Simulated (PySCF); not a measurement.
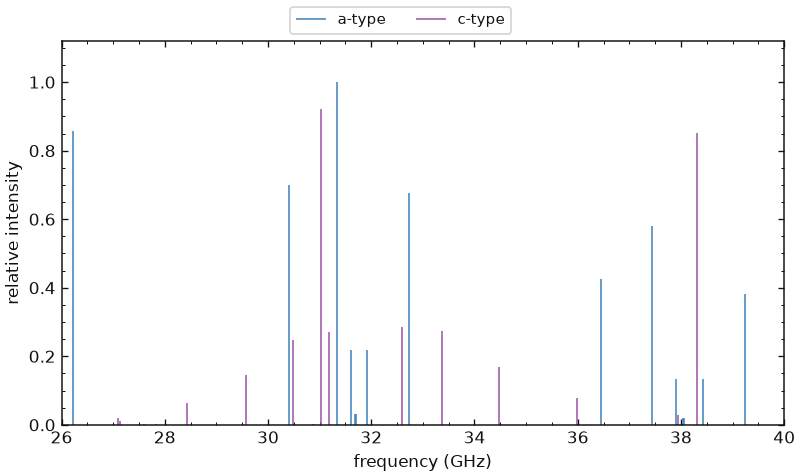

CH₇PSi, SMILES C[SiH2]P. Simulated rotational absorption lines between 26 and 40 GHz at 1.5 K: rigid rotor with the equilibrium constants and dipole of one optimised conformer (PBE0-D3(BJ)/def2-SVP, PySCF 2.14.0), commonest isotopes; no centrifugal distortion, hyperfine structure, internal rotation or nuclear-spin weights; lines within 1 MHz of each other are summed. Lines of different type are drawn apart.

### What are the rotational constants, and what kind of rotor is it?

Rotational constants A, B, C = 13.79, 3.398, 2.930 GHz; Ray's κ = −0.91, a near-prolate asymmetric top.

### Assign the strongest lines, as J(Ka,Kc).

```
  GHz   upper   lower  type  relative intensity
31.34  5(0,5)  4(0,4)     a                1.00
31.02  3(1,2)  2(0,2)     c                0.92
26.22  4(1,3)  3(1,2)     a                0.86
38.31  4(1,3)  3(0,3)     c                0.85
30.41  5(1,5)  4(1,4)     a                0.70
32.74  5(1,4)  4(1,3)     a                0.68
37.45  6(0,6)  5(0,5)     a                0.58
36.45  6(1,6)  5(1,5)     a                0.43
```

Known limits of this run: coarse grid, loose stop and no frequency check, small forces are noise and the end may be a saddle.

Timing: the PBE0-D3(BJ)/def2-SVP geometry optimisation behind this (10 atoms in its input) took 14 s (wall time) on one thread (processor not recorded).
